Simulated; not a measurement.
# TiH: a trial structure relaxed

Where does this trial cell of TiH go when cell and atoms are let free?

Program: an electronic-structure code. Level of theory: DFT PBE, scalar-relativistic, plane waves, PAW. These are calculated values, not measurements.

### Step 1. Starting point

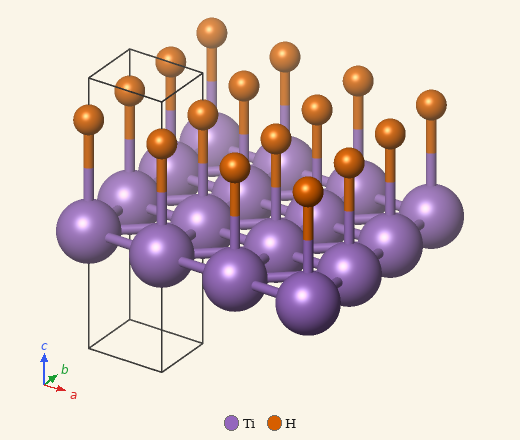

The starting structure, seen slightly off an axis (titanium purple, hydrogen orange). 3×3×1 cells are drawn. Atoms on the faces are drawn again on the opposite ones.

As a file:

```
Ti H
1.0
     2.25029    0.00000    0.00000
    -1.12515    1.94881    0.00000
     0.00000    0.00000    5.45894
Ti H
1 1
Direct
  0.00000 0.00000 0.43384
  0.00000 0.00000 0.84496
```

A structure generator made this guess: random cell by space group and Wyckoff sites (P6mm, No. 183). The dimensions are guesses.

### Step 2. Probe: one point on a coarse mesh

Input file input.yaml:

```yaml
crystal:
  lattice:
    - [2.25029064, 0.0, 0.0]
    - [-1.12514532, 1.94880886, 0.0]
    - [0.0, 0.0, 5.45894473]
  atoms:
    - { symbol: Ti, position: [0.0, 0.0, 0.43384127] }
    - { symbol: H, position: [0.0, 0.0, 0.84496203] }
basis:
  ecutwfc: 420
kpoints:
  mp_grid: { grid: [12, 12, 4] }
hamiltonian:
  xc: pbe
scf:
  occupations: { method: gaussian, width: 0.1 }
  lower_state_search: "off"
output:
  forces: true
  stress: true
  eigenvalues: true
```

Run with:

```sh
dft run input.yaml --threads 1 --pin off --max-ram 2560MiB --backend cpu --events-out ev --progress --plain --runs-dir out
```

The program printed (excerpt; [...] marks lines left out):

```text
[...]
SCF converged after 10 iterations
Free energy (F): -2511.568569 eV
[...]
E sigma→0 (E₀):  -2511.561783 eV
Entropy (-TS):   -0.013573 eV (-6.786 meV/atom)
Fermi energy:    8.383704 eV
[...]
--- Forces (eV/Å), atoms counted from 1 ---
  atom   1  Ti    -0.00000000     0.00000000     0.63413888
  atom   2  H     -0.00000000     0.00000000    -0.63412714
[...]
--- Stress (GPa, compression-positive) ---
       43.733142      -0.000000       0.000000
       -0.000000      43.733142      -0.000000
        0.000000      -0.000000     -18.045646
  P = ⅓ Tr σ = 23.1402 GPa (231.402 kbar)
--- Band table (eV; the first three rows and the last of 57) ---
  k-point 0: bands = ["-47.9513", "-23.9200", "-21.7085", "-21.7085", "1.9654", "5.9576", "8.7351", "10.1727", "10.1727", "11.1191", "14.3607"]
[...]
```

Run time: 1.4 s. Hardware: 1 thread of Intel Xeon Platinum 8488C (Sapphire Rapids), shared host; peak memory 0.34 GiB.

The probe gives pressure 23.1 GPa, largest force 0.63 eV/Å, gap on this mesh none (metal). A cheap, loose relaxation comes first.

### Step 3. Rough relaxation on the coarse mesh

Changes to input.yaml since step 2:

```diff
@@ -21 +21,6 @@
   eigenvalues: true
+relax:
+  adjacent_minimum: "off"
+  f_tol: 0.04
+  max_steps: 70
+  cell: { stress_tol: 0.4 }
```

Run with:

```sh
dft run input.yaml --threads 1 --pin off --max-ram 2560MiB --backend cpu --events-out ev --progress --plain --runs-dir out
```

The program printed:

```text
Warning: RAYON_NUM_THREADS=1 ignored (pool sized by the plan → 1); use --threads N
Engine: dft, x86_64-unknown-linux-gnu
Pseudopotentials: kind: paw
Pseudopotential: Ti, paw, valence charge 12, recommended cutoff 420 eV (normal), Ti.paw
Pseudopotential: H, paw, valence charge 1, recommended cutoff 420 eV (normal), H.paw
Functional definition: PBE
  parameter kappa = 0.804
  parameter beta = 0.06672455060314922
  exchange = pbe_x(kappa = kappa, mu = beta*pi^2/3)
  correlation = pbe_c(beta = beta)
Crystal: 2 atoms, lattice volume = 23.940 Å³
Basis set: ecut = 420 eV, 475 PW (Γ), exchange–correlation on 32×32×80 points (8 copies of the dense FFT grid, shifted against one another)
Bands: 11, of which v1, the nominal top of the filled ones, is band 7 counted from 1 (6 counted from 0)
Symmetry: 12 space group operations
Space group: P6mm (ITA 183), of the structure as read, at distance tolerance 2.9e-5 Å
k-points: 57 of 576 (time reversal used)
Non-local potential: Ti, projectors of the file, l = 0: 3, l = 1: 2, l = 2: 3, l = 3: 1
Non-local potential: H, projectors of the file, l = 0: 2, l = 1: 1
PAW form: soft (Blöchl's): semilocal exchange-correlation on the pseudo side does not see the compensation charge
PAW one-centre angular grid: Ti, 590 points (default); XC on 64 Gauss nodes
PAW one-centre angular grid: H, 110 points (default); XC on 64 Gauss nodes
Initial density: superposition of atomic densities (neutral atoms: chi_scale 0, normalization atom), corrected by the library's trained network
Initial wavefunctions: pseudopotential atomic-orbital guess
Functional: x = pbe(κ = 0.804, μ = 0.2195149727645171), c = pbe(β = 0.06672455060314922)
SCF iter   1: F=—  HF=-2511.649395 eV  |F-HF|=—  |Δ(HF+E_count)|=         —  Δρ=3.07e-2  dr2=6.88e-1  ethr=1.77e-3  ⟨swp⟩=4.9  Hψ=3358  notcnv=0
preconditioner: auto → none  [metal: Δε(μ)=0.024 eV  Ē_g=5.698 eV  σ=0.100 eV  W_gap=0.13  n_scr=4 (ndim 8)  ℏωp=17.0 eV  f_vac=0.000  D(μ)=1.47/eV (n_scr^D=10)  sad-step TF]
SCF iter   2: F=—  HF=-2511.620840 eV  |F-HF|=—  |Δ(HF+E_count)|=   2.86e-2  Δρ=2.52e-2  dr2=4.68e-1  ethr=1.77e-3  ⟨swp⟩=1.0  Hψ=1083  notcnv=0
SCF iter   3: F=—  HF=-2511.568872 eV  |F-HF|=—  |Δ(HF+E_count)|=   5.20e-2  Δρ=6.51e-3  dr2=2.52e-2  ethr=1.77e-3  ⟨swp⟩=2.0  Hψ=877  notcnv=0
SCF iter   4: F=—  HF=-2511.571225 eV  |F-HF|=—  |Δ(HF+E_count)|=   2.35e-3  Δρ=4.45e-3  dr2=1.88e-2  ethr=1.94e-4  ⟨swp⟩=2.0  Hψ=1054  notcnv=0
SCF iter   5: F=—  HF=-2511.568408 eV  |F-HF|=—  |Δ(HF+E_count)|=   2.82e-3  Δρ=1.70e-3  dr2=1.43e-3  ethr=1.45e-4  ⟨swp⟩=1.5  Hψ=655  notcnv=0
SCF iter   6: F=—  HF=-2511.568581 eV  |F-HF|=—  |Δ(HF+E_count)|=   1.73e-4  Δρ=8.03e-4  dr2=5.01e-4  ethr=1.10e-5  ⟨swp⟩=1.6  Hψ=679  notcnv=0
SCF iter   7: F=—  HF=-2511.568564 eV  |F-HF|=—  |Δ(HF+E_count)|=   1.69e-5  Δρ=4.28e-4  dr2=1.38e-4  ethr=3.85e-6  ⟨swp⟩=1.0  Hψ=612  notcnv=0
SCF iter   8: F=—  HF=-2511.568556 eV  |F-HF|=—  |Δ(HF+E_count)|=   7.86e-6  Δρ=1.01e-4  dr2=8.21e-6  ethr=1.06e-6  ⟨swp⟩=1.0  Hψ=612  notcnv=0
SCF iter   9: F=—  HF=-2511.568569 eV  |F-HF|=—  |Δ(HF+E_count)|=   1.26e-5  Δρ=1.47e-5  dr2=1.66e-7  ethr=6.31e-8  ⟨swp⟩=1.0  Hψ=635  notcnv=0  defer=15
SCF iter  10: F=-2511.568569 eV  HF=-2511.568569 eV  |F-HF|=1.36e-11  |Δ(HF+E_count)|=   4.52e-9  Δρ=9.47e-7  dr2=1.59e-10  ethr=7.69e-10  ⟨swp⟩=4.9  Hψ=1919  notcnv=0
SCF 1 converged in 10 iterations: F = -2511.568569 eV  dr2 = 1.59e-10
relax step   1: F+E_penalty+E_count = -2511.56856898 eV  Δ(F+E_penalty+E_count) = +0.000e0 eV  max|allowed force component| = 6.341e-1 eV/Å  Δτ_max = 0.0000 Å  P = +23.140 GPa  Ω = 23.940 Å³  (10 SCF iters, dr2 threshold 1.00e-7 eV, accepted)
Crystal: 2 atoms, lattice volume = 24.614 Å³
Basis set: ecut = 420 eV, 485 PW (Γ), exchange–correlation on 32×32×80 points (8 copies of the dense FFT grid, shifted against one another)
Initial density: handed on by an earlier stage of this run
Initial wavefunctions: those handed on with the density
SCF iter   1: F=—  HF=-2512.702232 eV  |F-HF|=—  |Δ(HF+E_count)|=         —  Δρ=6.81e-2  dr2=3.25e0  ethr=3.10e-3  ⟨swp⟩=5.5  Hψ=3610  notcnv=0
preconditioner: auto → none  [metal: Δε(μ)=0.012 eV  Ē_g=5.753 eV  σ=0.100 eV  W_gap=0.07  n_scr=4 (ndim 8)  ℏωp=16.7 eV  f_vac=0.000  D(μ)=2.67/eV (n_scr^D=36)]
SCF iter   2: F=—  HF=-2512.552364 eV  |F-HF|=—  |Δ(HF+E_count)|=   1.50e-1  Δρ=4.04e-2  dr2=1.86e0  ethr=3.10e-3  ⟨swp⟩=2.7  Hψ=1504  notcnv=0  defer=4
SCF iter   3: F=—  HF=-2512.282609 eV  |F-HF|=—  |Δ(HF+E_count)|=   2.70e-1  Δρ=1.41e-2  dr2=7.97e-2  ethr=3.10e-3  ⟨swp⟩=2.2  Hψ=1279  notcnv=0  defer=7
SCF iter   4: F=—  HF=-2512.275333 eV  |F-HF|=—  |Δ(HF+E_count)|=   7.28e-3  Δρ=3.57e-3  dr2=2.86e-3  ethr=6.13e-4  ⟨swp⟩=2.0  Hψ=979  notcnv=0  defer=7
SCF iter   5: F=—  HF=-2512.275736 eV  |F-HF|=—  |Δ(HF+E_count)|=   4.03e-4  Δρ=1.36e-3  dr2=2.43e-4  ethr=2.20e-5  ⟨swp⟩=2.0  Hψ=736  notcnv=0  defer=7
SCF iter   6: F=—  HF=-2512.275988 eV  |F-HF|=—  |Δ(HF+E_count)|=   2.52e-4  Δρ=2.51e-4  dr2=8.48e-6  ethr=1.87e-6  ⟨swp⟩=1.9  Hψ=693  notcnv=0  defer=7
SCF iter   7: F=—  HF=-2512.276010 eV  |F-HF|=—  |Δ(HF+E_count)|=   2.21e-5  Δρ=5.42e-5  dr2=6.89e-7  ethr=6.52e-8  ⟨swp⟩=2.2  Hψ=777  notcnv=0  defer=7
SCF iter   8: F=-2512.276011 eV  HF=-2512.276011 eV  |F-HF|=2.70e-8  |Δ(HF+E_count)|=   2.48e-7  Δρ=7.20e-6  dr2=3.47e-8  ethr=1.54e-9  ⟨swp⟩=5.7  Hψ=2992  notcnv=0
SCF 2 converged in 8 iterations: F = -2512.276011 eV  dr2 = 3.47e-8
relax step   2: F+E_penalty+E_count = -2512.27601051 eV  Δ(F+E_penalty+E_count) = -7.074e-1 eV  max|allowed force component| = 4.244e-1 eV/Å  Δτ_max = 0.0917 Å  P = +19.637 GPa  Ω = 24.614 Å³  energy of the carried Pulay correction = -4.144e-4 eV  (8 SCF iters, dr2 threshold 2.00e-7 eV, accepted)
Crystal: 2 atoms, lattice volume = 26.182 Å³
Basis set: ecut = 420 eV, 491 PW (Γ), exchange–correlation on 32×32×80 points (8 copies of the dense FFT grid, shifted against one another)
SCF iter   1: F=—  HF=-2513.035217 eV  |F-HF|=—  |Δ(HF+E_count)|=         —  Δρ=4.55e-2  dr2=1.34e0  ethr=3.10e-3  ⟨swp⟩=5.6  Hψ=3760  notcnv=0
preconditioner: auto → none  [metal: Δε(μ)=0.010 eV  Ē_g=5.249 eV  σ=0.100 eV  W_gap=0.06  n_scr=2 (ndim 8)  ℏωp=16.2 eV  f_vac=0.000  D(μ)=3.21/eV (n_scr^D=36)]
SCF iter   2: F=—  HF=-2512.832661 eV  |F-HF|=—  |Δ(HF+E_count)|=   2.03e-1  Δρ=1.20e-2  dr2=1.30e-1  ethr=3.10e-3  ⟨swp⟩=2.0  Hψ=1320  notcnv=0  defer=9
SCF iter   3: F=—  HF=-2512.818360 eV  |F-HF|=—  |Δ(HF+E_count)|=   1.43e-2  Δρ=1.04e-2  dr2=6.88e-2  ethr=9.97e-4  ⟨swp⟩=2.2  Hψ=1165  notcnv=0  defer=8
SCF iter   4: F=—  HF=-2512.810412 eV  |F-HF|=—  |Δ(HF+E_count)|=   7.95e-3  Δρ=4.53e-3  dr2=1.14e-2  ethr=5.29e-4  ⟨swp⟩=1.0  Hψ=669  notcnv=0  defer=8
SCF iter   5: F=—  HF=-2512.809352 eV  |F-HF|=—  |Δ(HF+E_count)|=   1.06e-3  Δρ=9.97e-4  dr2=3.38e-4  ethr=8.76e-5  ⟨swp⟩=1.0  Hψ=637  notcnv=0  defer=8
SCF iter   6: F=—  HF=-2512.809438 eV  |F-HF|=—  |Δ(HF+E_count)|=   8.54e-5  Δρ=1.97e-4  dr2=1.35e-5  ethr=2.60e-6  ⟨swp⟩=1.9  Hψ=751  notcnv=0  defer=8
SCF iter   7: F=—  HF=-2512.809427 eV  |F-HF|=—  |Δ(HF+E_count)|=   1.11e-5  Δρ=4.05e-5  dr2=5.93e-7  ethr=1.04e-7  ⟨swp⟩=1.8  Hψ=714  notcnv=0  defer=8
SCF iter   8: F=-2512.809427 eV  HF=-2512.809427 eV  |F-HF|=3.22e-9  |Δ(HF+E_count)|=   2.07e-8  Δρ=5.71e-6  dr2=7.77e-9  ethr=1.54e-9  ⟨swp⟩=5.6  Hψ=3008  notcnv=0
SCF 3 converged in 8 iterations: F = -2512.809427 eV  dr2 = 7.77e-9
relax step   3: F+E_penalty+E_count = -2512.80942666 eV  Δ(F+E_penalty+E_count) = -5.334e-1 eV  max|allowed force component| = 1.348e-1 eV/Å  Δτ_max = 0.0308 Å  P = +13.125 GPa  Ω = 26.182 Å³  energy of the carried Pulay correction = -1.336e-3 eV  (8 SCF iters, dr2 threshold 2.00e-7 eV, accepted)
[... from here on, the SCF cycles and remarks between the steps are left out ...]
relax step   4: F+E_penalty+E_count = -2513.22090668 eV  Δ(F+E_penalty+E_count) = -4.115e-1 eV  max|allowed force component| = 1.906e-1 eV/Å  Δτ_max = 0.0115 Å  P = +6.949 GPa  Ω = 27.309 Å³  energy of the carried Pulay correction = -1.963e-3 eV  (7 SCF iters, dr2 threshold 2.00e-7 eV, accepted)
relax step   5: F+E_penalty+E_count = -2513.49503286 eV  Δ(F+E_penalty+E_count) = -2.741e-1 eV  max|allowed force component| = 4.890e-1 eV/Å  Δτ_max = 0.0489 Å  P = +1.852 GPa  Ω = 27.383 Å³  energy of the carried Pulay correction = -2.004e-3 eV  (6 SCF iters, dr2 threshold 2.00e-7 eV, accepted)
relax step   6: F+E_penalty+E_count = -2513.73844826 eV  Δ(F+E_penalty+E_count) = -2.434e-1 eV  max|allowed force component| = 7.611e-1 eV/Å  Δτ_max = 0.0689 Å  P = -1.393 GPa  Ω = 26.582 Å³  energy of the carried Pulay correction = -1.561e-3 eV  (6 SCF iters, dr2 threshold 2.00e-7 eV, accepted)
relax step   7: F+E_penalty+E_count = -2514.01633256 eV  Δ(F+E_penalty+E_count) = -2.779e-1 eV  max|allowed force component| = 9.805e-1 eV/Å  Δτ_max = 0.0765 Å  P = -2.805 GPa  Ω = 25.432 Å³  energy of the carried Pulay correction = -9.026e-4 eV  (7 SCF iters, dr2 threshold 2.00e-7 eV, accepted)
relax step   8: F+E_penalty+E_count = -2514.29994365 eV  Δ(F+E_penalty+E_count) = -2.836e-1 eV  max|allowed force component| = 8.462e-1 eV/Å  Δτ_max = 0.0834 Å  P = -2.142 GPa  Ω = 24.170 Å³  energy of the carried Pulay correction = -1.429e-4 eV  (6 SCF iters, dr2 threshold 2.00e-7 eV, accepted)
relax step   9: F+E_penalty+E_count = -2514.42531337 eV  Δ(F+E_penalty+E_count) = -1.254e-1 eV  max|allowed force component| = 1.293e-1 eV/Å  Δτ_max = 0.0826 Å  P = +2.850 GPa  Ω = 22.784 Å³  energy of the carried Pulay correction = +7.385e-4 eV  (6 SCF iters, dr2 threshold 2.00e-7 eV, accepted)
relax step  10: F+E_penalty+E_count = -2514.42735058 eV  Δ(F+E_penalty+E_count) = -2.037e-3 eV  max|allowed force component| = 1.269e-2 eV/Å  Δτ_max = 0.0074 Å  P = -1.820 GPa  Ω = 23.659 Å³  energy of the carried Pulay correction = +1.758e-4 eV  (6 SCF iters, dr2 threshold 2.00e-7 eV, accepted)
relax step  11: F+E_penalty+E_count = -2514.42995355 eV  Δ(F+E_penalty+E_count) = -2.603e-3 eV  max|allowed force component| = 1.557e-2 eV/Å  Δτ_max = 0.0016 Å  P = -0.097 GPa  Ω = 23.341 Å³  energy of the carried Pulay correction = +3.777e-4 eV  (6 SCF iters, dr2 threshold 2.00e-7 eV, accepted)
relax step  12: F+E_penalty+E_count = -2514.43035188 eV  Δ(F+E_penalty+E_count) = -3.983e-4 eV  max|allowed force component| = 5.403e-4 eV/Å  Δτ_max = 0.0009 Å  P = +0.016 GPa  Ω = 23.313 Å³  energy of the carried Pulay correction = +3.960e-4 eV  (6 SCF iters, dr2 threshold 2.00e-7 eV, accepted)
relax step  13: F+E_penalty+E_count = -2514.53212751 eV  Δ(F+E_penalty+E_count) = -1.018e-1 eV  max|allowed force component| = 5.209e-4 eV/Å  Δτ_max = 0.0000 Å  P = +5.469 GPa  Ω = 23.313 Å³  stress off target by 8.07e0 GPa  SCF on the basis re-selected at this cell (its energy is not comparable with the rows above)  (6 SCF iters)
relax step  14: F+E_penalty+E_count = -2514.56848816 eV  Δ(F+E_penalty+E_count) = -3.636e-2 eV  max|allowed force component| = 7.026e-3 eV/Å  Δτ_max = 0.0004 Å  P = +2.413 GPa  Ω = 24.337 Å³  energy of the carried Pulay correction = -7.114e-4 eV  (6 SCF iters, dr2 threshold 2.00e-7 eV, accepted)
relax step  15: F+E_penalty+E_count = -2514.57813639 eV  Δ(F+E_penalty+E_count) = -9.648e-3 eV  max|allowed force component| = 3.022e-3 eV/Å  Δτ_max = 0.0006 Å  P = +0.246 GPa  Ω = 25.189 Å³  energy of the carried Pulay correction = -1.280e-3 eV  (6 SCF iters, dr2 threshold 2.00e-7 eV, accepted)
relax step  16: F+E_penalty+E_count = -2514.57979466 eV  Δ(F+E_penalty+E_count) = -1.658e-3 eV  max|allowed force component| = 2.999e-3 eV/Å  Δτ_max = 0.0000 Å  P = +0.303 GPa  Ω = 25.189 Å³  stress off target by 4.60e-1 GPa  SCF on the basis re-selected at this cell (its energy is not comparable with the rows above)  (6 SCF iters)
relax step  17: F+E_penalty+E_count = -2514.57991251 eV  Δ(F+E_penalty+E_count) = -1.178e-4 eV  max|allowed force component| = 2.555e-5 eV/Å  Δτ_max = 0.0002 Å  P = +0.025 GPa  Ω = 25.314 Å³  energy of the carried Pulay correction = -7.996e-5 eV  (6 SCF iters, dr2 threshold 2.00e-7 eV, accepted)
iter 1 solved again at ethr=3.34e-9 eV; its pass at ethr=3.10e-3 eV (dr2=4.34e-7 eV) is discarded
SCF iter   1: F=—  HF=-2514.579926 eV  |F-HF|=—  |Δ(HF+E_count)|=         —  Δρ=1.44e-4  dr2=1.12e-7  ethr=3.34e-9  ⟨swp⟩=2.9  Hψ=5097  notcnv=0
preconditioner: auto → none  [metal: Δε(μ)=0.028 eV  Ē_g=4.826 eV  σ=0.100 eV  W_gap=0.16  n_scr=2 (ndim 8)  ℏωp=16.5 eV  f_vac=0.000  D(μ)=1.33/eV (n_scr^D=8)]
SCF iter   2: F=—  HF=-2514.579966 eV  |F-HF|=—  |Δ(HF+E_count)|=   3.96e-5  Δρ=7.19e-5  dr2=2.94e-8  ethr=8.65e-10  ⟨swp⟩=2.0  Hψ=976  notcnv=0
SCF iter   3: F=—  HF=-2514.579975 eV  |F-HF|=—  |Δ(HF+E_count)|=   8.97e-6  Δρ=5.40e-6  dr2=3.19e-9  ethr=2.26e-10  ⟨swp⟩=2.0  Hψ=692  notcnv=0
iter 4 did not close the SCF: its close was put off for the readings that it lacked (scf_convergence_deferred on its scf_iter line)
SCF iter   4: F=-2514.579975 eV  HF=-2514.579975 eV  |F-HF|=1.52e-10  |Δ(HF+E_count)|=   3.72e-8  Δρ=1.03e-6  dr2=1.24e-10  ethr=2.46e-11  ⟨swp⟩=2.0  Hψ=752  notcnv=0
iter 5 did not close the SCF: its close was put off for the readings that it lacked (scf_convergence_deferred on its scf_iter line)
SCF iter   5: F=-2514.579975 eV  HF=-2514.579975 eV  |F-HF|=1.82e-12  |Δ(HF+E_count)|=  1.79e-10  Δρ=4.68e-7  dr2=3.03e-11  ethr=1.00e-12  ⟨swp⟩=1.4  Hψ=748  notcnv=0
SCF iter   6: F=-2514.579975 eV  HF=-2514.579975 eV  |F-HF|=4.55e-13  |Δ(HF+E_count)|=  8.64e-12  Δρ=1.25e-7  dr2=1.53e-12  ethr=1.00e-12  ⟨swp⟩=2.0  Hψ=1736  notcnv=0
SCF 18 converged in 6 iterations: F = -2514.579975 eV  dr2 = 1.53e-12
relax step  18: F+E_penalty+E_count = -2514.57997459 eV  Δ(F+E_penalty+E_count) = -6.208e-5 eV  max|allowed force component| = 2.963e-5 eV/Å  Δτ_max = 0.0000 Å  P = +0.025 GPa  Ω = 25.314 Å³  stress off target by 3.58e-2 GPa  SCF on the basis re-selected at this cell (its energy is not comparable with the rows above)  (6 SCF iters)
basis re-selected at this cell: Δ(F+E_penalty+E_count) = -6.208e-5 eV, ΔP = +0.000 GPa vs the last step (what re-selecting the basis moved, of the pressure what is left beyond the Pulay correction that the steps carried, after the strain that the cell walked since its last selection, with what the two solves' SCF thresholds leave and, on support functions, any second-order correction that the steps lacked; it is no measure of the basis error at this ecutwfc). This SCF's stress stands 3.58e-2 GPa from its target on what of the cell is left free (relax.cell.stress_tol is 4.00e-1 GPa) and its largest allowed force component is 2.96e-5 eV/Å (relax.f_tol is 4.00e-2 eV/Å): within both
SCF converged after 6 iterations
Free energy (F): -2514.579975 eV
Harris-Foulkes:  -2514.579975 eV  (|F-HF|=4.55e-13)
Internal energy: -2514.573320 eV  (E = F + TS)
E sigma→0 (E₀):  -2514.576647 eV
Entropy (-TS):   -0.006655 eV (-3.327 meV/atom)
Fermi energy:    8.546010 eV
--- Per-component energies (eV) ---
  E_band       = -212.010916
  E_kinetic    = 286.034430
  E_local      = -1056.357338  (includes V_loc(G=0)·N_el)
  E_nonlocal   = 10.255364
  E_hartree    = 426.325126
  E_xc         = -105.826219
  E_vxc        = -132.699127  (∫ρ·V_xc dr)
  E_paw        = -1048.348409  (= ΣΔE_a)
  E_vpaw       = -171.893355  (= ΣTr[D̂ρ^β])
  E_aug_tail   = -0.001131  (compensation charges beyond the density's cutoff)
  E_ewald      = -1026.655143
  E_smearing   = -0.006655  (= −TS)
  E_closure    = 0.000000  (closes the sum)
  Σ components = -2514.579975   (vs F -2514.579975, Δ=0.00e0)
--- Forces (eV/Å), atoms counted from 1 ---
  atom   1  Ti    -0.00000000    -0.00000000     0.00002887
  atom   2  H      0.00000000     0.00000000    -0.00003040
  max |Σ_I F_I| component: 1.53e-6 eV/Å
--- Stress (GPa, compression-positive) ---
        0.035753       0.000000       0.000000
        0.000000       0.035753       0.000000
        0.000000       0.000000       0.002977
  P = ⅓ Tr σ = 0.0248 GPa (0.248 kbar)
--- Band table (eV; the first three rows and the last of 57) ---
  k-point 0: bands = ["-48.2940", "-24.5228", "-24.2557", "-24.2557", "1.4003", "5.9692", "9.5167", "9.5167", "11.3007", "11.3007", "15.5634"]
  k-point 1: bands = ["-48.2911", "-24.5736", "-24.2541", "-24.2541", "2.3106", "5.9682", "9.5507", "9.5507", "11.1347", "11.1347", "12.6360"]
  k-point 2: bands = ["-48.2881", "-24.6239", "-24.2525", "-24.2525", "3.7966", "5.4839", "9.5851", "9.5851", "10.7246", "10.9765", "10.9765"]
  k-point 56: bands = ["-48.1895", "-24.6242", "-24.6242", "-24.5270", "7.3447", "8.3651", "8.3651", "8.8790", "8.8790", "10.7996", "17.2395"]
--- Relaxed structure (15 steps of the walk, 15 accepted, 3 SCFs on fresh bases) ---
  F+E_penalty+E_count = -2514.57997459 eV   max|allowed force component| = 2.963e-5 eV/Å   (the final SCF, on the basis selected at the relaxed cell)
  cell:  # Å, volume = 25.3140 Å³
    - [2.8860748998765486, -2.3528744136596135e-17, 4.18541764927772e-33]
    - [-1.4430374499382743, 2.499414180517721, -2.613620634419304e-33]
    - [1.0153338957222241e-32, -1.4591624848702623e-33, 3.5092548407645148]
  atoms:
    - { symbol: Ti, position: [-6.555429126718497e-35, -4.574563128946256e-35, 0.3894013498209687] }
    - { symbol: H, position: [6.555429126718446e-35, 4.5745631289462686e-35, 0.8894019501790312] }
```

Run time: 31 s. Hardware: 1 thread of Intel Xeon Platinum 8488C (Sapphire Rapids), shared host; peak memory 0.37 GiB.

Relaxation path:

```csv
step,energy from step 1 (eV/cell),largest force component (eV/Å),pressure (GPa),volume (Å³)
1,0.0000,0.6341,23.14,23.94
2,-0.7074,0.4244,19.64,24.61
3,-1.2409,0.1348,13.12,26.18
4,-1.6523,0.1906,6.95,27.31
5,-1.9265,0.4890,1.85,27.38
6,-2.1699,0.7611,-1.39,26.58
7,-2.4478,0.9805,-2.80,25.43
8,-2.7314,0.8462,-2.14,24.17
9,-2.8567,0.1293,2.85,22.78
10,-2.8588,0.0127,-1.82,23.66
11,-2.8614,0.0156,-0.10,23.34
12,-2.8618,0.0005,0.02,23.31
13,-2.9636,0.0005,5.47,23.31
14,-2.9999,0.0070,2.41,24.34
15,-3.0096,0.0030,0.25,25.19
16,-3.0112,0.0030,0.30,25.19
17,-3.0113,0.0000,0.02,25.31
18,-3.0114,0.0000,0.02,25.31
```

Step 1 is the start. Steps 13, 16, 18 each repeat the geometry before them on a plane-wave basis chosen anew, so the energy can jump there without any move.

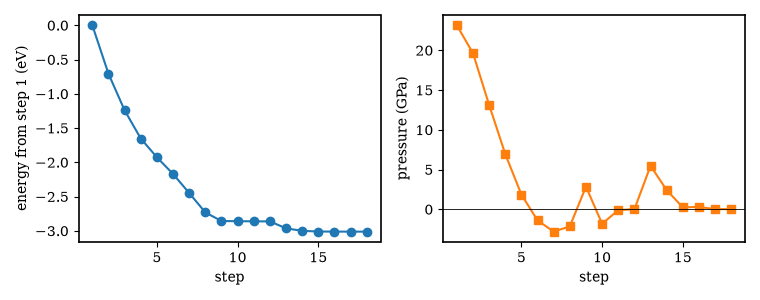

Energy and pressure along the relaxation.

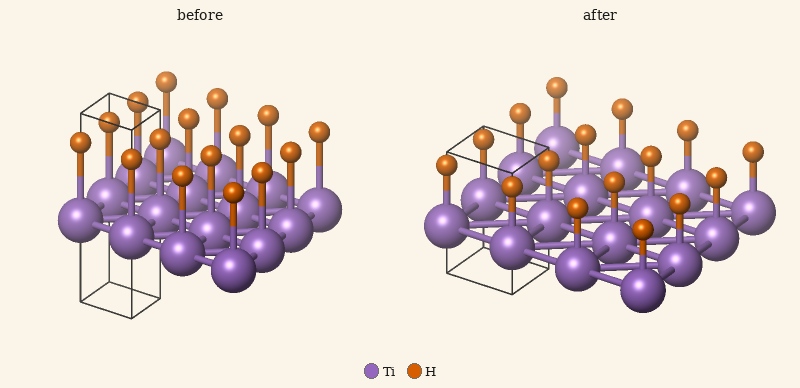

Before and after, at one scale.

|  | before | after | change |
| --- | --- | --- | --- |
| a (Å) | 2.250 | 2.886 | +28.3 % |
| b (Å) | 2.250 | 2.886 | +28.3 % |
| c (Å) | 5.459 | 3.509 | -35.7 % |
| volume (Å³/atom) | 11.97 | 12.66 | +5.7 % |
| shortest distance (Å) | 2.244 | 1.755 | -21.8 % |
| space group (0.01 Å) | P6mm | P6/mmm | changed |

[end of part 1 of 2]
